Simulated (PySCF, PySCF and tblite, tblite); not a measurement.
# C₆H₆N₂S: conformers and averaged spectra, part 2 of 2

PySCF and tblite. Atoms count from 0. The steps go on from the part before.

## 5. Shieldings, conformer 2: mPW1PW91/pcSseg-1 in chloroform

Job settings and geometry (Å):

```
{"job": {"xc": "mPW1PW91", "basis": "pcSseg-1", "solvent": "chloroform", "kind": "nmr", "pop": false}, "charge": 0, "multiplicity": 1}
N      2.477240    -0.664640     0.247137
C      1.745321     0.358310    -0.232228
S      2.477585     1.634177    -0.969085
C      0.290194     0.279940    -0.106888
C     -0.396093    -0.935628    -0.091589
C     -1.775625    -0.926255     0.012037
C     -2.424127     0.297475     0.096251
N     -1.786012     1.456050     0.081234
C     -0.474602     1.448588    -0.020380
H      2.071365    -1.392423     0.810842
H      3.480151    -0.598505     0.186108
H      0.134755    -1.872039    -0.195773
H     -2.335598    -1.848543     0.017336
H     -3.501459     0.357104     0.173102
H      0.012492     2.414379    -0.030015
```

The log of the run:

```text
coarse grid: 13984 points
cycle   1  E = -739.7271963156  dE =  1.726e+00  |g| = 4.281e-01  |ddm| = 4.033e+00
cycle   2  E = -739.6804869495  dE =  4.671e-02  |g| = 6.298e-01  |ddm| = 1.402e+00
cycle   3  E = -739.7783210460  dE = -9.783e-02  |g| = 1.200e-01  |ddm| = 8.437e-01
cycle   4  E = -739.7815714006  dE = -3.250e-03  |g| = 4.230e-02  |ddm| = 1.696e-01
cycle   5  E = -739.7819846488  dE = -4.132e-04  |g| = 1.333e-02  |ddm| = 5.568e-02
cycle   6  E = -739.7820285340  dE = -4.389e-05  |g| = 2.826e-03  |ddm| = 1.453e-02
cycle   7  E = -739.7820301721  dE = -1.638e-06  |g| = 8.888e-04  |ddm| = 3.507e-03
final grid: 133216 points
cycle   8  E = -739.8341023277  dE = -3.655e-05  |g| = 6.995e-03  |ddm| = 4.353e-02
cycle   9  E = -739.8340878145  dE =  1.451e-05  |g| = 1.043e-02  |ddm| = 1.888e-02
cycle  10  E = -739.8341141956  dE = -2.638e-05  |g| = 1.192e-03  |ddm| = 1.168e-02
cycle  11  E = -739.8341145581  dE = -3.625e-07  |g| = 2.451e-04  |ddm| = 1.489e-03
cycle  12  E = -739.8341145681  dE = -1.003e-08  |g| = 1.391e-04  |ddm| = 3.379e-04
cycle  13  E = -739.8341145724  dE = -4.256e-09  |g| = 4.087e-05  |ddm| = 1.780e-04
cycle  14  E = -739.8341145728  dE = -4.511e-10  |g| = 1.092e-05  |ddm| = 6.461e-05
converged SCF energy = -739.8341145728

GIAO shielding tensors (ppm)
atom      isotropic    diamagn.    paramagn.     s11        s22        s33       span
  0 N      111.740     320.629    -208.890     -8.724    149.527    194.416    203.141
  1 C      -22.672     250.274    -272.946   -165.962    -27.901    125.846    291.809
  2 S      200.725    1056.998    -856.273   -169.147    162.292    609.029    778.176
  3 C       49.936     263.373    -213.437    -46.185     29.608    166.385    212.570
  4 C       49.109     251.973    -202.864    -49.755     19.178    177.904    227.658
  5 C       57.960     256.735    -198.775    -54.145     48.771    179.254    233.399
  6 C       26.462     251.415    -224.953    -85.538     17.808    147.115    232.652
  7 N      -81.714     331.623    -413.337   -383.974   -169.038    307.869    691.843
  8 C       26.368     246.513    -220.145    -72.889     11.652    140.340    213.229
  9 H       24.681      33.305      -8.624     18.787     23.679     31.577     12.790
 10 H       24.259      29.334      -5.075     19.776     22.407     30.593     10.816
 11 H       23.631      33.250      -9.619     19.564     22.800     28.528      8.964
 12 H       24.090      30.622      -6.532     21.161     23.612     27.497      6.336
 13 H       22.671      28.460      -5.789     18.835     22.642     26.538      7.703
 14 H       22.053      30.472      -8.419     16.902     20.802     28.455     11.553
```

It took 25 s on 1 thread of Intel Xeon at 2.60GHz, shared host; peak memory 1 GiB.

This run: HOMO -6.47 eV, LUMO -2.03 eV; dipole 7.35 D.

## 6. Single-point energy, conformer 2: PBE0/def2-SVP in chloroform

Changed since step 5:

```diff
@@ -1,2 +1,2 @@
-{"job": {"xc": "mPW1PW91", "basis": "pcSseg-1", "solvent": "chloroform", "kind": "nmr", "pop": false}, "charge": 0, "multiplicity": 1}
+{"job": {"xc": "PBE0", "basis": "def2-SVP", "solvent": "chloroform", "kind": "sp"}, "charge": 0, "multiplicity": 1}
 N      2.477240    -0.664640     0.247137
```

The log of the run:

```text
coarse grid: 13984 points
cycle   1  E = -738.9218129652  dE =  1.647e+00  |g| = 4.131e-01  |ddm| = 4.666e+00
cycle   2  E = -738.8738645180  dE =  4.795e-02  |g| = 6.059e-01  |ddm| = 1.485e+00
cycle   3  E = -738.9696343160  dE = -9.577e-02  |g| = 1.175e-01  |ddm| = 9.295e-01
cycle   4  E = -738.9729858083  dE = -3.351e-03  |g| = 3.712e-02  |ddm| = 1.783e-01
cycle   5  E = -738.9733009267  dE = -3.151e-04  |g| = 1.332e-02  |ddm| = 5.208e-02
cycle   6  E = -738.9733463322  dE = -4.541e-05  |g| = 1.957e-03  |ddm| = 1.616e-02
cycle   7  E = -738.9733471208  dE = -7.886e-07  |g| = 7.750e-04  |ddm| = 2.892e-03
final grid: 133216 points
cycle   8  E = -739.0504533410  dE = -2.877e-05  |g| = 9.250e-03  |ddm| = 4.501e-02
cycle   9  E = -739.0504226832  dE =  3.066e-05  |g| = 1.410e-02  |ddm| = 2.966e-02
cycle  10  E = -739.0504765374  dE = -5.385e-05  |g| = 1.701e-03  |ddm| = 1.918e-02
cycle  11  E = -739.0504773115  dE = -7.741e-07  |g| = 2.723e-04  |ddm| = 2.280e-03
cycle  12  E = -739.0504773247  dE = -1.320e-08  |g| = 1.634e-04  |ddm| = 4.432e-04
cycle  13  E = -739.0504773310  dE = -6.333e-09  |g| = 3.423e-05  |ddm| = 2.093e-04
cycle  14  E = -739.0504773314  dE = -3.326e-10  |g| = 9.335e-06  |ddm| = 6.971e-05
converged SCF energy = -739.0504773314
```

Run time: 9.3 s. Hardware: 1 thread of Intel Xeon at 2.60GHz, shared host; peak memory 0.76 GiB.

This run: HOMO -6.21 eV, LUMO -1.82 eV; dipole 7.10 D.

## 7. The ensemble: properties at mPW1PW91/pcSseg-1 in chloroform

Job settings and geometry (Å):

```
{"job": {"study": "conf", "smiles": "NC(=S)c1cccnc1", "search": {"seed": 3557, "n_embed": 90, "ff_keep": 18, "window": 3.0, "nmax": 10, "temps": [150, 200, 250, 298.15, 400], "t_ref": 298.15, "order": 0.001}, "level": {"nmr": {"xc": "mPW1PW91", "basis": "pcSseg-1", "solvent": "chloroform"}, "sp": {"xc": "PBE0", "basis": "def2-SVP", "solvent": "chloroform"}}, "kind": "conf"}, "charge": 0, "multiplicity": 1}
N     -2.641847     0.111646    -0.122175
C     -1.545954     0.871310     0.049185
S     -1.686663     2.495565     0.279682
C     -0.241013     0.209832     0.055383
C      0.911750     0.912226    -0.301277
C      2.131139     0.263412    -0.280158
C      2.160491    -1.073100     0.095397
N      1.081465    -1.742746     0.463235
C     -0.080510    -1.121917     0.450046
H     -2.585663    -0.866043    -0.351576
H     -3.540335     0.565913    -0.125508
H      0.828318     1.949068    -0.592293
H      3.038286     0.779249    -0.552936
H      3.084948    -1.634627     0.111056
H     -0.918825    -1.711799     0.800027
```

The log of the run:

```text
conformer  sym    E(xTB)   E(DFT)   G(298.15 K)  weight  dipole/D
    1     C1      0.000    0.000    0.000   0.6889    3.345
    2     C1      0.870    0.487    0.471   0.3111    7.096

mean shielding (ppm) by class
class atoms           150 K      200 K      250 K   298.15 K      400 K
  0 N  0              112.5    112.442      112.4    112.371     112.33
  1 C  1            -22.101    -22.144    -22.176    -22.197    -22.228
  2 S  2            209.748    209.057    208.566    208.221    207.736
  3 C  3             49.875      49.88     49.883     49.886     49.889
  4 C  4              39.41     40.152      40.68     41.051     41.572
  5 C  5             56.875     56.958     57.017     57.058     57.117
  6 C  6             26.158     26.181     26.197     26.209     26.225
  7 N  7            -79.079     -79.28    -79.424    -79.524    -79.666
  8 C  8             35.319     34.634     34.147     33.805     33.324
  9 H  9,10           24.37     24.378     24.383     24.387     24.392
 10 H  11            22.853     22.912     22.955     22.984     23.026
 11 H  12            23.992     23.999     24.005     24.008     24.014
 12 H  13            22.681      22.68     22.679     22.679     22.679
 13 H  14            22.581     22.541     22.512     22.492     22.463
```

The search (ETKDG and KDG, MMFF94s, GFN2-xTB) embedded 90 structures, kept 2 distinct ones after the force field and 2 after xTB; 2 were carried on (window 3.0 kcal/mol at the search's own energies). Energies: PBE0/def2-SVP in chloroform with D3(BJ).

The conformers at 298 K:

```csv
no.,group,mirror pair,ΔE xTB,ΔE DFT,ΔG,weight (%),μ (D),H9–N0–C1–S2 (°),S2–C1–C3–C4 (°),"A, B, C (GHz)"
1,C1,yes,0.00,0.00,0.00,68.9,3.35,174,-27,"3.19, 0.96, 0.76"
2,C1,yes,0.87,0.49,0.47,31.1,7.10,171,149,"3.15, 0.97, 0.76"
```

Energies in kcal/mol. ΔG holds xTB vibrations and rotation, symmetry numbers and mirror pairs.

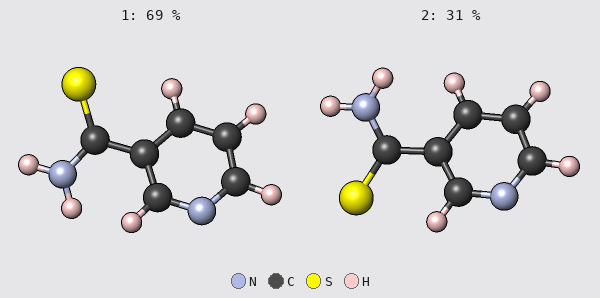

Conformers, most populated first.

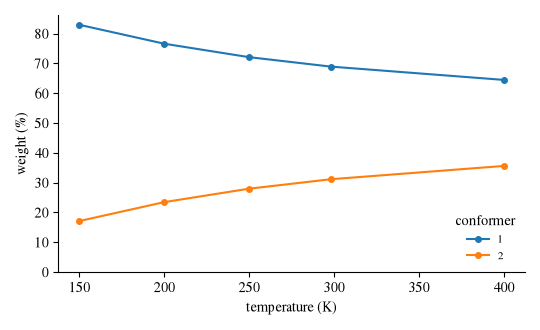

Weights against temperature.

Other ways of weighting, at the same temperature:

```csv
scheme,1,2,mean μ (D)
DFT free energy,69,31,4.51
"DFT energy, symmetry counted",69,31,4.49
DFT energy alone,69,31,4.49
"xTB energy, symmetry counted",81,19,4.05
xTB free energy,81,19,4.06
lowest conformer only,100,0,3.35
equal weights,50,50,5.22
```

Shifts against references run at the same level (¹³C TMS 186.7, ¹H TMS 31.75 ppm of shielding), by class of atoms, at 298 K:

| atoms | environment | no. 1 | no. 2 | average |
| --- | --- | --- | --- | --- |
| C1 | thiocarbonyl carbon | 208.7 | 209.4 | 208.9 |
| C6 | aromatic CH next to a ring nitrogen | 160.6 | 160.3 | 160.5 |
| C8 | aromatic CH next to a ring nitrogen | 149.6 | 160.4 | 152.9 |
| C4 | aromatic CH | 149.3 | 137.6 | 145.7 |
| C3 | substituted aromatic carbon | 136.9 | 136.8 | 136.8 |
| C5 | aromatic CH | 130.1 | 128.8 | 129.7 |
| H14 | hydrogen on an aromatic CH next to a ring nitrogen | 9.06 | 9.69 | 9.25 |
| H13 | hydrogen on an aromatic CH next to a ring nitrogen | 9.07 | 9.07 | 9.07 |
| H11 | hydrogen on an aromatic CH | 9.05 | 8.12 | 8.76 |
| H12 | hydrogen on an aromatic CH | 7.77 | 7.66 | 7.74 |
| H9, H10 | hydrogen on a thioamide-type nitrogen | 7.40 | 7.28 | 7.36 |
| N7 | pyridine-type ring nitrogen | -78.5 (σ) | -81.7 (σ) | -79.5 (σ) |
| N0 | thioamide-type nitrogen | 112.7 (σ) | 111.7 (σ) | 112.4 (σ) |
| S2 | thione sulfur | 212 (σ) | 201 (σ) | 208 (σ) |

Effective distances for nuclear Overhauser effects, ⟨r⁻⁶⟩^(−1/6) over all pairs of two classes (Å): H11···H12 2.49; H12···H13 2.50; H9···H14 2.60; H9···H11 2.99.

## 8. Summary of results

This closing draws on all 2 parts.

| quantity | value |
| --- | --- |
| conformers | 2; the first in weight is no. 1 (C1), 69 % at 298 K |
| root-mean-square dipole | 4.83 D |
| averaged ¹³C shifts (mPW1PW91/pcSseg-1 in chloroform) | 208.9, 160.5, 152.9, 145.7, 136.8, 129.7 ppm |
| averaged ¹H shifts (mPW1PW91/pcSseg-1 in chloroform) | 9.25, 9.07, 8.76, 7.74, 7.36 ppm |

At 298 K conformer 1 holds 69 % of the ensemble (83 % at 150 K, 64 % at 400 K). Among conformers over 5 %, C4 differs by 11.7 ppm, while the average moves by 2.2 ppm from 150 to 400 K. Where an open-chain amide-type bond turns slowly on the NMR time scale, such averages don't hold. Protons on O, N, S or Se exchange and bind to solvent, so their values hold for the lone molecule only.
